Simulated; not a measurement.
This input was run:

```
crystal:
  lattice:
    - [7.437187984, 0.0, 0.0]
    - [0.0, 2.3509104017, 3.0623825403]
    - [0.0, -2.3509104017, 3.0623825403]
  atoms:
    - { symbol: Pa, position: [1.0, 0.988145757, 0.988145757], spin: 2.0 }
    - { symbol: Cr, position: [0.25, 0.3986855141, 0.3986855141], spin: 2.0 }
    - { symbol: C, position: [0.25, 0.5517278374, 0.8642408915] }
    - { symbol: C, position: [0.25, 0.8642408915, 0.5517278374] }
    - { symbol: Pa, position: [0.5, 0.988145757, 0.988145757], spin: -2.0 }
    - { symbol: Cr, position: [0.75, 0.3986855141, 0.3986855141], spin: -2.0 }
    - { symbol: C, position: [0.75, 0.5517278374, 0.8642408915] }
    - { symbol: C, position: [0.75, 0.8642408915, 0.5517278374] }
basis:
  ecutwfc: 420
  ecutrho_ratio: 4
kpoints:
  mp_grid: { grid: [2, 4, 4] }
hamiltonian:
  xc: pbe
  hubbard: { sites: [{ species: Pa, l: f, u_eff: 3.0 }] }
scf:
  occupations: { method: gaussian, width: 0.05 }
output:
  forces: true
  stress: true
  eigenvalues: true
  populations: true
  hubbard: { sites: [{ species: Pa, l: f }] }
magnetization:
  spin_polarized: true
```

How will the Pa f shell be filled?

Counting eigenvalues over 0.6 as filled, Pa (atom A) has 1 filled f state (f¹), 1 up and 0 down; the eigenvalues sum to 1.5; Pa (atom B) has 1 filled f state (f¹), 0 up and 1 down; the eigenvalues sum to 1.5. The small eigenvalues come from mixing with neighbours' orbitals.

The structure was built from a prototype or by substitution, so it need not be a known phase. The atoms aren't at rest in this cell (largest force 0.4 eV/Å), so the relaxed material can differ. The k mesh is coarse for this system. Spin-orbit coupling is left out, which matters for Pa. Open shells can settle in several states, and this one need not be the lowest.

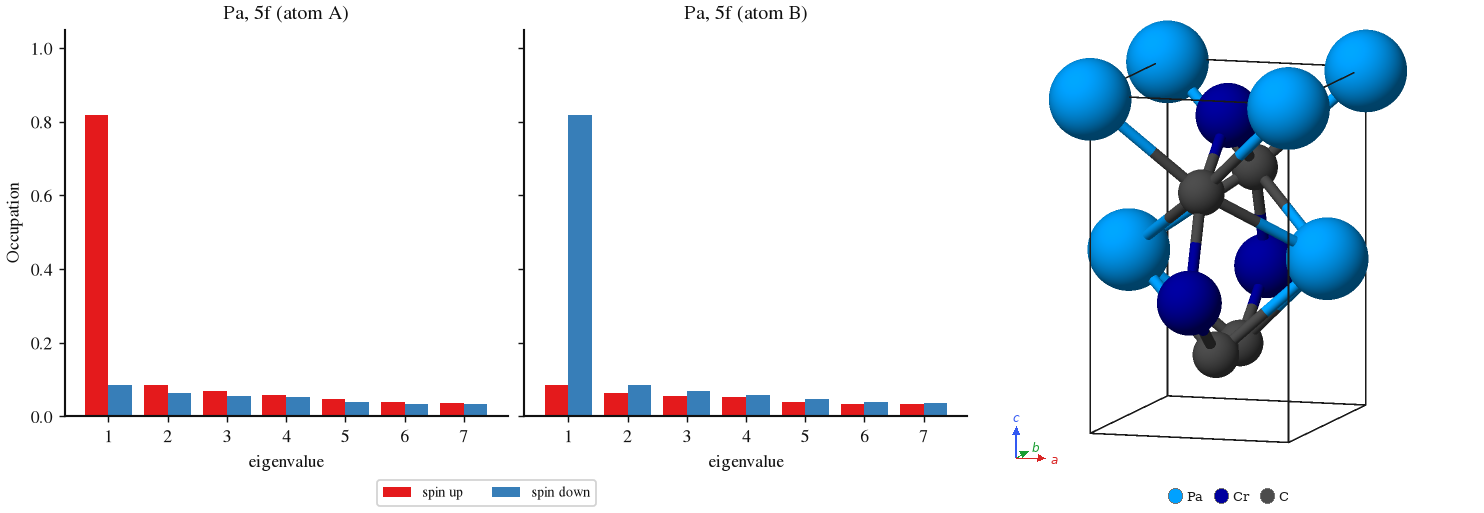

Eigenvalues of the local occupation matrix of the f shell, one panel for each unlike atom (Löwdin-orthogonalised atomic projectors). The structure is drawn too.

The picture comes from a calculation with the program.

The PBE+U single point behind this (8 atoms in its input) took 38 s of wall time on 2 threads (processor not recorded). The program was a development build.
